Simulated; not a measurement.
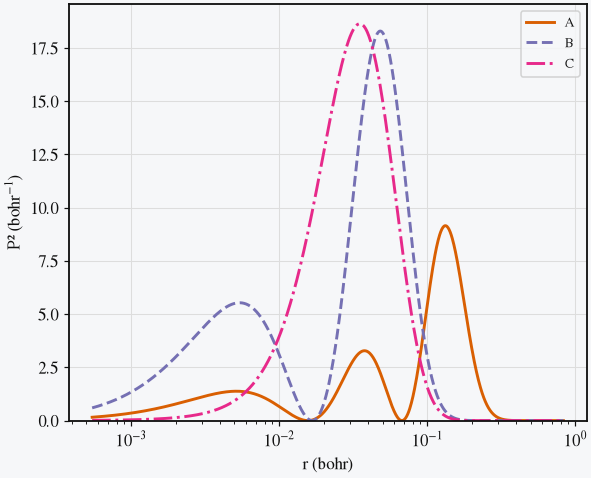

The uranium ion U⁷²⁺; electrons: [Ar] 3d2 (3d3/2: 2). Theory: Dirac Kohn-Sham, LDA (Slater exchange, Perdew-Wang correlation), spin-unpolarised, spherical densities, finite nucleus (computed with the in-house radial solver).

```
Z 92
configuration [Ar] 3d2 4s0 4p0
relativity Dirac
functional lda,pw
spin unpolarised
j_filling energy
nucleus finite rms 5.8571 fm
c 137.035999084
```

The plot shows the radial probability densities P² (large components) of 2p1/2, 2s and 3s.

**Which curve belongs to which orbital?**

A is 3s; B is 2s; C is 2p1/2. 2p1/2: outer maximum at 0.0345 bohr, ⟨r⟩ = 0.0455 bohr, 0 nodes, eigenvalue −26.69 keV; 2s: outer maximum at 0.0485 bohr, ⟨r⟩ = 0.0562 bohr, 1 node, eigenvalue −27.38 keV; 3s: outer maximum at 0.133 bohr, ⟨r⟩ = 0.140 bohr, 2 nodes, eigenvalue −10.59 keV.

Time and hardware: the run behind this took 0.07 s of wall time on one thread (processor not recorded).
